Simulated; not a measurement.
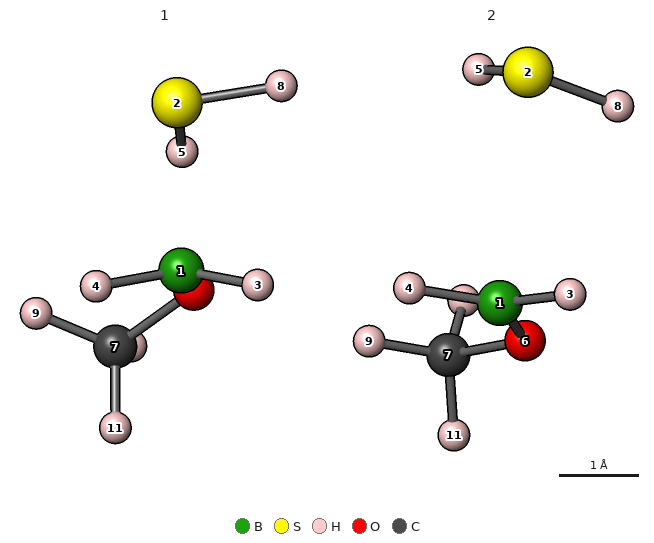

Two geometries of CH7BOS (started from a transition state, displaced along its imaginary mode), drawn at one scale. One is the start of a relaxation, the other its converged end. Style: ball-and-stick. Shown from a free direction.

Theory: RKS PBE0-D4/def2-TZVP. (force threshold 0.005 eV/Å; at most 200 steps)

Q: Which geometry has the lower energy?

A: Structure 2 is the relaxed one. The energy falls by 0.924 eV in 35 accepted moves (36 points after the start). The largest force component goes from 4.2 to 0.0039 eV/Å. The line search rejected the trial step at point 6 of the run, counted from 0. The forces were under the threshold at step 32 (counted from 0), but the run went on from there. The atom that moves furthest after the best rigid fit is an H atom (1.14 Å). Largest moves by element: H 1.14 Å, O 0.77 Å, S 0.50 Å, B 0.49 Å, C 0.14 Å. Among the contacts that change: B–S 2.148 → 3.008 Å, H–S 1.214 → 1.342 Å, B–O 1.422 → 1.347 Å, C–O 1.388 → 1.410 Å. Bond angles that change, for instance: H–B–H 116.6° → 122.6°, B–O–C 117.5° → 121.6°. Among other motions, groups turn about C–O by about 60°, B–O by about 30°.

A run of the PBE0-D4/def2-TZVP calculation behind this (11 atoms in its input) took 2.1 min of wall time on 4 threads of Arm Neoverse N1. Command: `dft run in.yaml --threads 4 --pin off --events-out ev --progress --plain --max-ram 9574MiB`. The host was shared with other jobs. The program was a development build.
